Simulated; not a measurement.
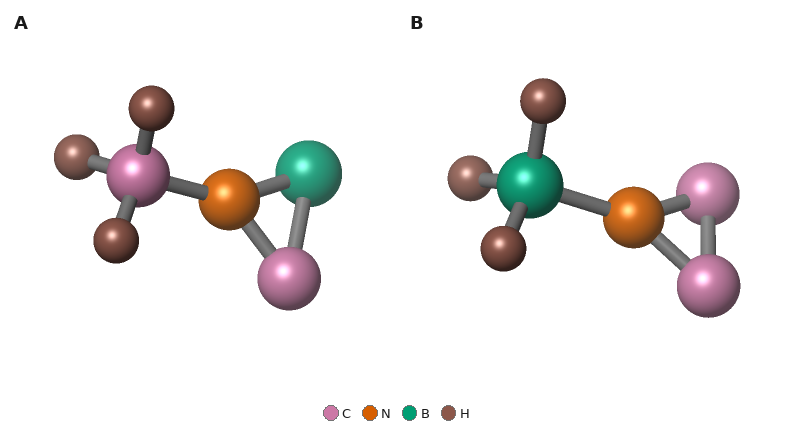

2 stationary structures of one formula. State: charge −1, singlet. Geometries: PBE0-D4/def2-TZVPD. Electronic energies: r2SCAN-D4/def2-TZVPPD, without zero-point energy. No frequency run is at hand to confirm each as a minimum. Each is one conformer, not always the lowest.

Rank them by energy, lowest first.

B is lowest (Cs); A lies 0.627 eV above it (Cs).

Of two timed runs behind this (r2SCAN-D4/def2-TZVPPD), the shorter took 3.4 s of wall time and the longer 3.8 s, on 2 threads of Arm Neoverse V2. Shared hosts; development build.
